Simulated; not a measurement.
# Simulated STM of HfGe2N4, 3 layers, AA', part 4 of 4

What would an STM show on HfGe2N4, 3 layers, AA' at several biases?

Plane-wave DFT, PBE-D3(BJ), built-in PAW (the session's first sound run).

So far. Step 4 (Another functional: hamiltonian.xc = "rpbe"): The gap is 1.26 eV. Step 5 (Another functional: hamiltonian.xc = "r2scan"): The gap is 1.62 eV.

### 7. The same run with other settings: efield.ramp_width = 0.04

Level of this step: plane-wave DFT, PBE-D3(BJ), built-in PAW; Tersoff-Hamann images.

Another changed input: it repeats the earlier run that gave the images with efield.ramp_width from 0.06 to 0.04; its output block differs too.

File input.yaml:

```yaml
crystal:
  lattice:
    - [3.1368191531, 0.0, 0.0]
    - [-1.5684095766, 2.7165650737, 0.0]
    - [0.0, 0.0, 44.0696588698]
  atoms:
    - { symbol: "N", position: [0.0, 0.0, 0.1928764646] }
    - { symbol: Ge, position: [0.3333333333, 0.6666666667, 0.205951449] }
    - { symbol: "N", position: [0.3333333333, 0.6666666667, 0.2483788673] }
    - { symbol: Hf, position: [0.0, 0.0, 0.2760173976] }
    - { symbol: "N", position: [0.3333333333, 0.6666666667, 0.3036380988] }
    - { symbol: Ge, position: [0.3333333333, 0.6666666667, 0.3460211765] }
    - { symbol: "N", position: [0.0, 0.0, 0.3587354935] }
    - { symbol: "N", position: [0.3333333333, 0.6666666667, 0.4172887061] }
    - { symbol: Ge, position: [0.0, 0.0, 0.4299939438] }
    - { symbol: "N", position: [0.0, 0.0, 0.4723781533] }
    - { symbol: Hf, position: [0.3333333333, 0.6666666667, 0.5] }
    - { symbol: "N", position: [0.0, 0.0, 0.5276218467] }
    - { symbol: Ge, position: [0.0, 0.0, 0.5700060562] }
    - { symbol: "N", position: [0.3333333333, 0.6666666667, 0.5827112939] }
    - { symbol: "N", position: [0.0, 0.0, 0.6412645065] }
    - { symbol: Ge, position: [0.3333333333, 0.6666666667, 0.6539788235] }
    - { symbol: "N", position: [0.3333333333, 0.6666666667, 0.6963619012] }
    - { symbol: Hf, position: [0.0, 0.0, 0.7239826024] }
    - { symbol: "N", position: [0.3333333333, 0.6666666667, 0.7516211327] }
    - { symbol: Ge, position: [0.3333333333, 0.6666666667, 0.794048551] }
    - { symbol: "N", position: [0.0, 0.0, 0.8071235354] }
kpoints:
  mp_grid: { grid: [24, 24, 1] }
hamiltonian:
  xc: pbe
  dispersion: d3bj
scf:
  occupations: { method: fermi_dirac, width: 0.05 }
  convergence: { dr2_threshold: 1.0e-09 }
  n_extra_bands: 31
efield:
  axis: 3
  dipole_correction: true
  ramp_position: 0.97
  ramp_width: 0.04
output:
  band_densities: [{ e_range: [-2.0, 0] }, { e_range: [0, 2.0] }]
  write_potential: true
  write_density: true
  volumetric_format: npy
```

On the command line:

```sh
$ dft run input.yaml --threads 4 --pin off --max-ram 12288MiB --backend cpu --events-out ev --progress --plain --runs-dir out
```

Numbers of over 12 decimals in the logs are rounded to 6 here.

Log:

```text
[...]
Crystal: 21 atoms, lattice volume = 375.534 Å³
Basis set: ecut = 420 eV, 7263 PW (Γ)
Bands: 142, of which v1, the nominal top of the filled ones, is band 111 counted from 1 (110 counted from 0)
Symmetry: 6 space group operations
k-points: 61 of 576 (time reversal used)
[...]
SCF iter   1: F=—  HF=-77555.747734 eV  |F-HF|=—  |Δ(HF+E_count)|=         —  Δρ=6.16e-3  dr2=2.13e-1  ethr=1.77e-3  p=-0.000 e·Å  D=-1.47e-4 V/Å  ΔV_dip=0.01 eV  dr2_dipole=1.32e-6  V_vac-E_F(+/−)=5.85/5.85 eV  ⟨swp⟩=6.8  Hψ=31933  notcnv=0  defer=1071
[...]
SCF iter  13: F=-77555.726211 eV  HF=-77555.726211 eV  |F-HF|=5.82e-10  |Δ(HF+E_count)|=  4.37e-11  Δρ=2.93e-7  dr2=4.17e-10  ethr=1.00e-12  p=0.000 e·Å  D=1.12e-6 V/Å  ΔV_dip=-0.00 eV  dr2_dipole=3.26e-12  V_vac-E_F(+/−)=5.78/5.78 eV  ⟨swp⟩=11.7  Hψ=37590  notcnv=0
SCF 1 converged in 13 iterations: F = -77555.726211 eV  dr2 = 4.17e-10
[...]
SCF converged after 13 iterations
Free energy (F): -77555.726211 eV
[...]
Internal energy: -77555.726211 eV  (E = F + TS)
E sigma→0 (E₀):  -77555.726211 eV
Entropy (-TS):   -0.000000 eV (-0.000 meV/atom)
Fermi energy:    6.830739 eV
Dipole field:    D = -0.000001 V/Å  (p = -0.000001 e·Å, saw-weighted, corrected)
Work function:   Φ+ = 5.7807 eV   Φ− = 5.7807 eV
[...]
--- Band table (eV; the first three rows and the last of 61) ---
  k-point 0: bands = [... 107 lower, 5.2439, 5.2439, 5.6871, 6.1303, 7.3600, 7.5310, 7.7091, 8.4599, ... 27 higher]
  k-point 1: bands = [... 107 lower, 5.2171, 5.3598, 5.7429, 6.1445, 7.5088, 7.6649, 7.8335, 8.5755, ... 27 higher]
  k-point 2: bands = [... 107 lower, 5.1555, 5.4991, 5.8199, 6.1470, 7.8649, 7.9904, 8.1316, 8.8730, ... 27 higher]
  k-point 60: bands = [... 107 lower, 5.0833, 5.7346, 5.7856, 5.7924, 8.3680, 8.3797, 8.3820, 10.8008, ... 27 higher]
--- Band densities, each state counted as filled ---
  window                                       electrons  max residual (eV)  cut levels
  e_range: [-2, 0]                             13.250000             2.4e-6           0
  e_range: [0, 2]                               6.135417             2.6e-4           0
```

It took 3.5 min on 4 threads of Arm Neoverse V1, shared host; peak memory 3.6 GiB.

Numbers from this step:

```yaml
dipole_along_the_normal: -1.36e-6 e·Å
decay_constant_at_minus_2_v: 1.499 Å⁻¹
decay_constant_at_plus_2_v: 1.095 Å⁻¹
```

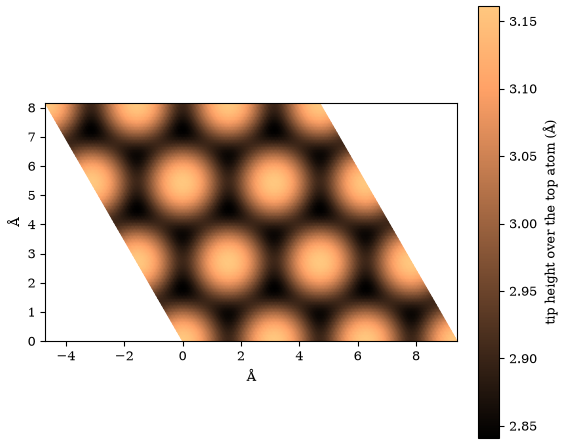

Tip height over the top atom over a1 and a2. Constant current at the density 6.773e-05 e/Å^3, sample bias -2 V. The cell is repeated, with its origin at the lower left corner.

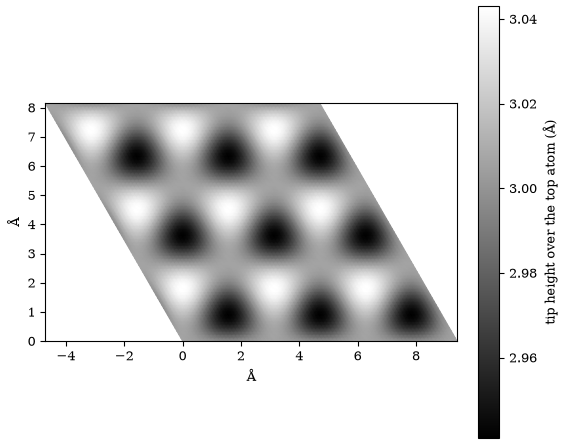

Tip height over the top atom over a1 and a2. Constant current at the density 2.427e-05 e/Å^3, sample bias +2 V. The cell is repeated, with its origin at the lower left corner.

| quantity | this run | earlier run | difference |
| --- | --- | --- | --- |
| decay constant at -2 V (Å⁻¹) | 1.499 | 1.499 | 8.7e-6 |
| corrugation at -2 V, setpoint from 3 Å (Å) | 0.3229 | 0.3229 | 7.9e-7 |
| decay constant at +2 V (Å⁻¹) | 1.095 | 1.095 | 4.3e-4 |
| corrugation at +2 V, setpoint from 3 Å (Å) | 0.1023 | 0.1023 | 3.1e-6 |

Nothing in the table moves by 0.01 in its unit.

### 8. What came out

```json
{"filled states, sample bias -0.8 V, setpoint the mean density at 3 Å": "corrugation 0.092 Å, highest over N", "filled states, sample bias -0.8 V, setpoint the mean density at 4.5 Å": "corrugation 0.015 Å, highest over N", "filled states, sample bias -2 V, setpoint the mean density at 3 Å": "corrugation 0.32 Å, highest over N", "filled states, sample bias -2 V, setpoint the mean density at 4.5 Å": "corrugation 0.11 Å, highest over N", "filled states, sample bias -3 V, setpoint the mean density at 3 Å": "corrugation 0.27 Å, highest over N", "filled states, sample bias -3 V, setpoint the mean density at 4.5 Å": "corrugation 0.090 Å, highest over N", "empty states, sample bias +0.8 V, setpoint the mean density at 3 Å": "corrugation 0.064 Å, highest over Ge", "empty states, sample bias +0.8 V, setpoint the mean density at 4.5 Å": "corrugation 0.0048 Å, too flat to name a site", "empty states, sample bias +2 V, setpoint the mean density at 3 Å": "corrugation 0.10 Å, highest over Ge", "empty states, sample bias +2 V, setpoint the mean density at 4.5 Å": "corrugation 0.020 Å, highest over Ge", "empty states, sample bias +3 V, setpoint the mean density at 3 Å": "corrugation 0.097 Å, highest over Ge", "empty states, sample bias +3 V, setpoint the mean density at 4.5 Å": "corrugation 0.017 Å, highest over Ge"}
```

What this shows: The bright spots lie over N in the filled states and over Ge in the empty states, with corrugations from 0.0048 to 0.32 Å. Atoms moved by up to 1.3 Å in the relaxation, so the end structure is to be read from its coordinates and not from the name. Between 3 and 5 Å the density falls as exp(−2κz) with κ from 0.99 to 1.51 Å⁻¹, so the current drops by a factor of 7.2 to 20 per ångström. Biases count from the Fermi level of the run, which lies in the gap, so windows that don't reach a band edge give no image. The Tersoff-Hamann model takes an s-wave tip and leaves out forces between tip and sample. Spin-orbit coupling is left out, which matters for the bands of elements this heavy. The outer anions sit over the metal atoms, one of several polytypes of such layers and not the lowest for every compound.

[Logs are printed without paths, hosts, clocks, repeated set-up lines and the standing remarks that a program may print on its own settings, such as how far it seeks lower states.]

[Hosts, paths, dates, database ids (printed as entryN), source tags and the programs' standing remarks are cut or masked in the printed files.]
